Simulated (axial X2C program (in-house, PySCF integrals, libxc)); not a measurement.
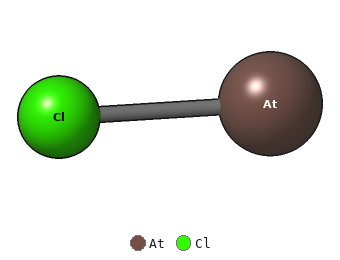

Figure 1. The molecule at the reference distance of 2.488 Å.

**Relativistic diatomic calculation, with input and output: AtCl**

System: AtCl, single determinant with M_S = 1 and |Λ| = 1 (not the lowest found).
Method: PBE0, spin-free X2C-1e, At dyall-cv3z, Cl dyall-av3z (cores contracted) (axial X2C program (in-house, PySCF integrals, libxc)).

## Input
```
{"zs": [85, 17], "q": 0, "bas": ["dyall-cv3z", "dyall-av3z"], "levels": ["PBE0", "HF", "LDA"], "cc": true, "r0": 2.46, "thr": -1.0, "nmax": 90, "npts": 10, "nst": 2, "ntry": 6}
```

The line is the task of a batch: nuclear charges, charge, bases, the levels to run, a first guess of the distance and further settings. This report covers PBE0 without spin-orbit coupling. The log is that of the reference distance 2.488 Å.

The run was one of a batch that the task file lists, launched with:
```bash
python <driver script> task.json out
```

## The program's output
```
spin-free X2C-1e  PBE0
basis functions 210  fitting functions 1127  grid points 5083
iter        total energy     max residual
   1     -23334.786687783     9.55e+00
   2     -23335.121714195     4.75e-03
   3     -23335.121703894     3.78e-03
   4     -23335.122124256     3.82e-04
   5     -23335.122121518     4.60e-04
   6     -23335.122129603     1.14e-04
   7     -23335.122130003     1.75e-05
   8     -23335.122130011     6.54e-06
   9     -23335.122130012     9.81e-07
converged
one-electron -32468.60113821  Coulomb 9275.36202899  exact exchange -110.60197009  xc functional -338.62070897  nuclear repulsion 307.33965827
```

## The points of the curve

```tsv
R (Å)	E (hartree)	dipole (D; origin at the first atom, positive when the second is positive)	highest filled (eV)	lowest empty (eV)
2.165	−23335.053921	−0.71	−4.45	−5.20
2.264	−23335.086064	−1.21	−5.01	−5.33
2.339	−23335.102639	−1.55	−5.41	−5.43
2.413	−23335.114306	−1.85	−5.78	−5.53
2.488	−23335.122130	−2.13	−6.12	−5.62
2.575	−23335.127568	−2.42	−6.49	−5.73
2.662	−23335.130023	−2.68	−6.82	−5.83
2.774	−23335.130123	−2.97	−7.19	−5.94
2.911	−23335.127275	−3.28	−7.58	−6.05
```

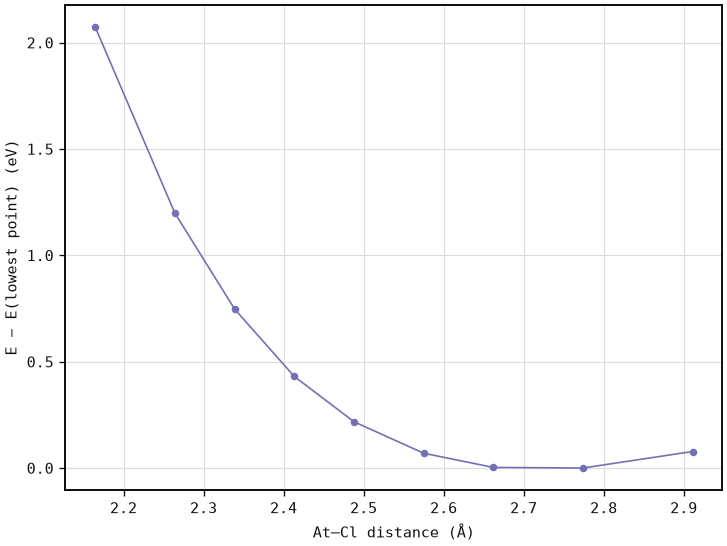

Figure 2. Energy at 9 bond lengths, for one set of occupations held fixed; the line joins the points. A polynomial of degree 4 through 6 points gives rₑ = 2.720 Å, ωₑ = 234.9 cm⁻¹, ωₑxₑ = 1.1 cm⁻¹ and Bₑ = 0.07602 cm⁻¹. The minimum lies 0.94 eV below At + Cl, each computed as one determinant at the same level.

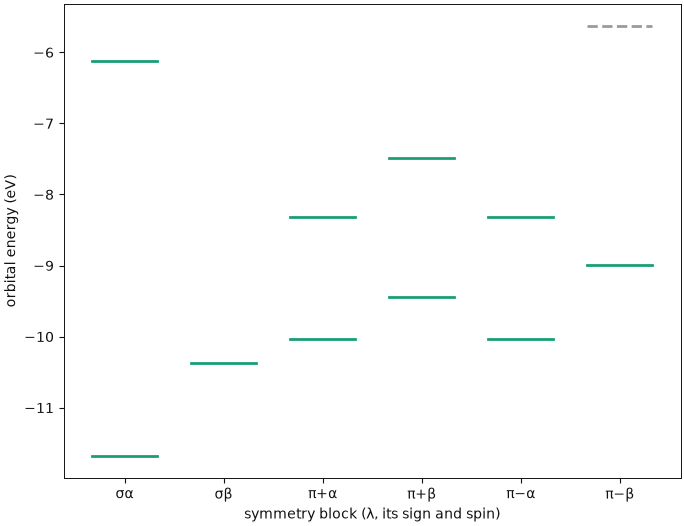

Figure 3. Orbital energies near the frontier at 2.49 Å, filled (solid) and empty (dashed); a label such as π−α means λ = −1 and α spin. The highest filled orbital (σα; 49 % At p, 31 % Cl p) lies at −6.12 eV, the lowest empty one (π−β; 72 % At p, 23 % Cl p) at −5.62 eV.

## Key numbers

- outcome: converged
- bond length rₑ: 2.720 Å
- ωₑ: 234.9 cm⁻¹
- energy at the minimum: −23335.13043 hartree
- depth below the fragments: 0.94 eV
- largest ⟨S²⟩ along the curve: 2.01
- hardware: 1 thread of Intel Xeon (Sapphire Rapids), 10 GiB of memory available, shared host
- wall time: 8 s

## Notes

Limits: 9 of the 10 points asked for were kept; at some distances an empty level lies below a filled one, since the occupations are held fixed.
